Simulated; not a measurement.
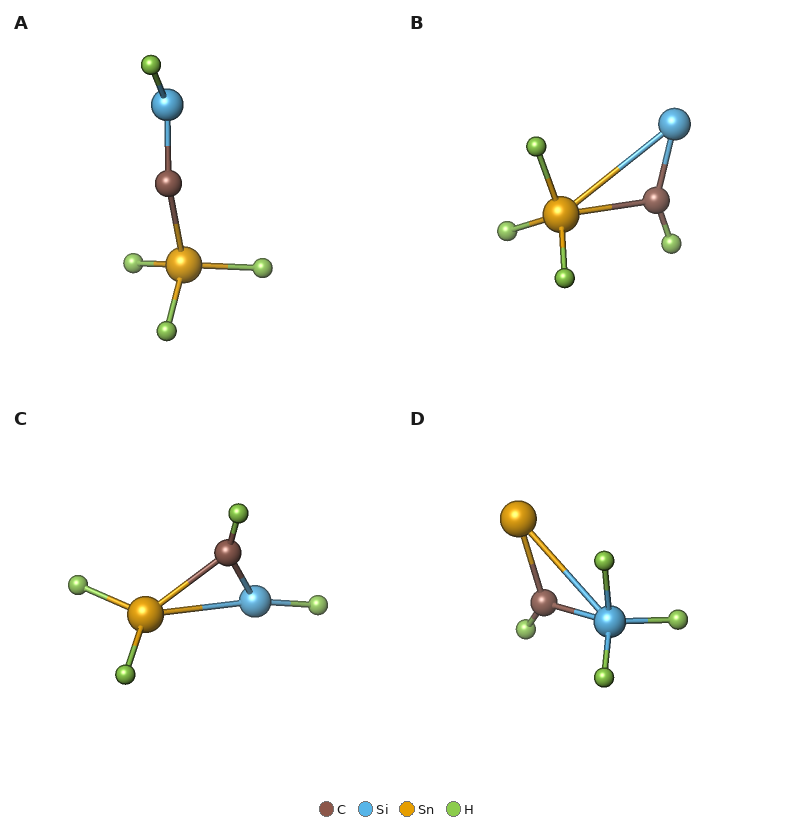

4 stationary structures of one formula. Geometries: PBE0-D4/def2-TZVP. Electronic energies: r2SCAN-D4/def2-TZVPP, without zero-point energy. No frequency run is at hand to confirm each as a minimum. Each is one conformer, not always the lowest.

Question: Rank them by energy, lowest first.

Answer: D is lowest (Cs); B lies 36.4 kcal/mol above it (Cs), C lies 43.7 kcal/mol above it (Cs), A lies 77.3 kcal/mol above it.

Run times: 4 timed runs behind this (r2SCAN-D4/def2-TZVPP; inputs of 7 atoms) took 4.3 to 5.5 s of wall time each, on 2 threads of Arm Neoverse V1. The hosts were shared, and the program was a development build.
